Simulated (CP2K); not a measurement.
# IPEA1-xTB run of C4H6F8O3Ru (SMILES [OH2]->[Ru]12(<-[OH2])(<-[OH2])(<-[C](F)(F)=[C]->1(F)F)<-[C](F)(F)=[C]->2(F)F)

Aim: the vertical electron affinity of C4H6F8O3Ru at IPEA1-xTB, from 2 runs. 

The calculation is run with CP2K 2026.2.

4 further runs of the same task are left out: 4 set aside as unsound or not needed.

## (1) The system as given

C4H6F8O3Ru: 22 atoms, total charge 0, spin state singlet. SMILES: `[OH2]->[Ru]12(<-[OH2])(<-[OH2])(<-[C](F)(F)=[C]->1(F)F)<-[C](F)(F)=[C]->2(F)F`. The shape comes from GFN2-xTB, which is rough for such elements, and wasn't checked as a minimum. This is one conformer, not always the lowest.

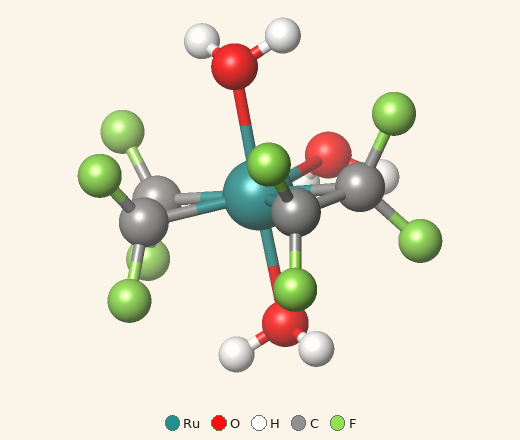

The structure, seen from a chosen angle (ruthenium teal, oxygen red, hydrogen white, carbon grey, fluorine green).

## (2) A single-point energy at IPEA1-xTB

molecule.xyz

```xyz
22

Ru    -0.007920     0.080350    -0.032230
O      0.198890    -1.951800    -0.998540
H     -0.523020    -2.542400    -0.734650
H      1.024970    -2.384980    -0.735290
O     -0.212350     2.104720     0.843930
H     -1.048450     2.535600     0.616220
H      0.514720     2.696850     0.604590
O     -0.087470     1.066280    -2.219920
H     -0.822080     0.639160    -2.674640
H      0.723310     0.791710    -2.662790
C      1.521320    -0.336040     1.192180
F      1.784850    -1.661230     1.363620
F      1.618360     0.301870     2.368950
C      1.969930     0.286690    -0.021380
F      2.729500    -0.465070    -0.882310
F      2.519860     1.537070     0.057320
C     -1.443160    -0.627870     1.171550
F     -1.678420    -0.022360     2.346170
F     -1.446650    -1.979110     1.341260
C     -1.988160    -0.102050    -0.048540
F     -2.771590     1.017690     0.023020
F     -2.576440    -0.985070    -0.918530
```

gas.inp

```
&GLOBAL
  PROJECT gas
  RUN_TYPE ENERGY
  PRINT_LEVEL MEDIUM
&END GLOBAL

&FORCE_EVAL
  METHOD QUICKSTEP
  &DFT
    CHARGE 0
    MULTIPLICITY 1
    &QS
      METHOD XTB
      EPS_DEFAULT 1.0E-10
      &XTB
        GFN_TYPE TBLITE
        &TBLITE
          METHOD IPEA1
        &END TBLITE
        CHECK_ATOMIC_CHARGES F
      &END XTB
    &END QS
    &POISSON
      PERIODIC NONE
      POISSON_SOLVER ANALYTIC
    &END POISSON
    &SCF
      SCF_GUESS ATOMIC
      EPS_SCF 1.0E-06
      MAX_SCF 150
      ADDED_MOS 8
      &DIAGONALIZATION
        ALGORITHM STANDARD
      &END DIAGONALIZATION
      &MIXING
        METHOD DIRECT_P_MIXING
        ALPHA 0.4
      &END MIXING
      &SMEAR ON
        METHOD FERMI_DIRAC
        ELECTRONIC_TEMPERATURE [K] 300
      &END SMEAR
    &END SCF
    &PRINT
      &MOMENTS
        PERIODIC F
        REFERENCE COM
        MAX_MOMENT 1
      &END MOMENTS
      &MO ON
        ENERGIES T
        OCCUPATION_NUMBERS T
        NDIGITS 6
        &EACH
          QS_SCF 0
        &END EACH
        ADD_LAST NUMERIC
      &END MO
      &HIRSHFELD OFF
      &END HIRSHFELD
    &END PRINT
  &END DFT
  &SUBSYS
    &CELL
      ABC [angstrom] 17.5 17.2 17
      PERIODIC NONE
    &END CELL
    &TOPOLOGY
      COORD_FILE_NAME molecule.xyz
      COORD_FILE_FORMAT XYZ
      &CENTER_COORDINATES
      &END CENTER_COORDINATES
    &END TOPOLOGY
  &END SUBSYS
&END FORCE_EVAL
```

Launch:

```
$ OMP_NUM_THREADS=1 cp2k.psmp gas.inp > gas.out
```

Log:

```text
CP2K| version string:                                       CP2K version 2026.2
[...]
 GLOBAL| Method name                                                        CP2K
[...]
 GLOBAL| Run type                                                         ENERGY
[...]
                             - Atoms:                                         22
[...]
                             - Spherical basis functions:                     96
[...]
 Number of electrons:                                                        104
[...]
  *** SCF run converged in    20 steps ***
[...]
  Fermi energy:                                                -0.38601476061035
[...]
 TB_DIPOLE| Moment [Debye]         -0.07103968       1.01802115      -3.76870899
 TB_DIPOLE| Derivative [a.u.]       0.00000000       0.00000000       0.00000000
[...]
 ENERGY| Total FORCE_EVAL ( QS ) energy [hartree]            -73.902525431997603
[...]
```

It took 1.2 s on 1 thread of Intel Xeon Platinum 8259CL at 2.50GHz (Skylake/Cascade Lake), shared host; peak memory 0.19 GiB.

## (3) The doublet anion at the same level

molecule.xyz is that of step 2.

molecule.inp

```
&GLOBAL
   PROJECT_NAME molecule
   RUN_TYPE ENERGY
   PRINT_LEVEL MEDIUM
&END GLOBAL

&FORCE_EVAL
   METHOD QUICKSTEP
   &DFT
      CHARGE -1
      MULTIPLICITY 2
      UKS T
      &QS
         METHOD XTB
         EPS_DEFAULT 1.0E-10
         &XTB
            GFN_TYPE TBLITE
            &TBLITE
               METHOD IPEA1
            &END TBLITE
            CHECK_ATOMIC_CHARGES F
         &END XTB
      &END QS
      &POISSON
         PERIODIC NONE
         POISSON_SOLVER ANALYTIC
      &END POISSON
      &SCF
         SCF_GUESS ATOMIC
         EPS_SCF 1.0E-06
         MAX_SCF 150
         ADDED_MOS 4
         &DIAGONALIZATION
            ALGORITHM STANDARD
         &END DIAGONALIZATION
         &MIXING
            METHOD DIRECT_P_MIXING
            ALPHA 0.4
         &END MIXING
         &SMEAR ON
            METHOD FERMI_DIRAC
            ELECTRONIC_TEMPERATURE [K] 300
            FIXED_MAGNETIC_MOMENT 1.0
         &END SMEAR
      &END SCF
      &PRINT
         &MOMENTS
            PERIODIC F
            REFERENCE COM
            MAX_MOMENT 1
         &END MOMENTS
         &MO ON
            ENERGIES T
            OCCUPATION_NUMBERS T
            NDIGITS 6
            &EACH
               QS_SCF 0
            &END EACH
            ADD_LAST NUMERIC
         &END MO
         &HIRSHFELD OFF
         &END HIRSHFELD
      &END PRINT
   &END DFT
   &SUBSYS
      &CELL
         ABC 17.5 17.2 17
         PERIODIC NONE
      &END CELL
      &TOPOLOGY
         COORD_FILE_NAME molecule.xyz
         COORD_FILE_FORMAT XYZ
         &CENTER_COORDINATES
         &END CENTER_COORDINATES
      &END TOPOLOGY
   &END SUBSYS
&END FORCE_EVAL
```

Launch:

```
$ OMP_NUM_THREADS=1 cp2k.psmp molecule.inp > molecule.out
```

Log:

```text
CP2K| version string:                                       CP2K version 2026.2
[...]
 GLOBAL| Method name                                                        CP2K
[...]
 GLOBAL| Run type                                                         ENERGY
[...]
                             - Atoms:                                         22
[...]
                             - Spherical basis functions:                     96
[...]
 Number of electrons:                                                         53
[...]
  *** SCF run converged in    25 steps ***
[...]
  Fermi energy:                                                -0.20006335415204
[...]
 TB_DIPOLE| Moment [Debye]         -0.03497389       0.60018435      -3.01468831
 TB_DIPOLE| Derivative [a.u.]       0.00000000       0.00000000       0.00000000
[...]
 ENERGY| Total FORCE_EVAL ( QS ) energy [hartree]            -74.175740413267476
[...]
```

Run time: 1.5 s. Hardware: 1 thread of Intel Xeon Platinum 8259CL at 2.50GHz (Skylake/Cascade Lake), shared host; peak memory 0.2 GiB.

## (4) What came out

Level: IPEA1-xTB.

| quantity | value |
| --- | --- |
| singlet C4H6F8O3Ru: total energy | -73.90253 Eh |
| singlet C4H6F8O3Ru: dipole moment (from atomic charges alone) | 3.90 D |
| singlet C4H6F8O3Ru: HOMO energy | -11.71 eV |
| singlet C4H6F8O3Ru: LUMO energy | -9.64 eV |
| singlet C4H6F8O3Ru: HOMO–LUMO gap | 2.07 eV |
| singlet C4H6F8O3Ru: dispersion energy | -30.21 kJ/mol |
| doublet anion: total energy | -74.17574 Eh |
| doublet anion: HOMO energy (highest over α and β) | -5.11 eV |
| doublet anion: LUMO energy (lowest over α and β) | -5.00 eV |
| doublet anion: dispersion energy | -30.21 kJ/mol |
| vertical electron affinity (to the doublet anion) | 7.435 eV |

What this shows: At fixed nuclei the extra electron is bound by 7.43 eV (717 kJ/mol). A minimal valence basis can't be trusted even for the sign of an electron affinity. No empirical shift is applied, and without it xTB methods put this difference several eV too high. The dipole (singlet C4H6F8O3Ru) comes from point charges on the atoms alone, without atomic dipoles, so it is partial.
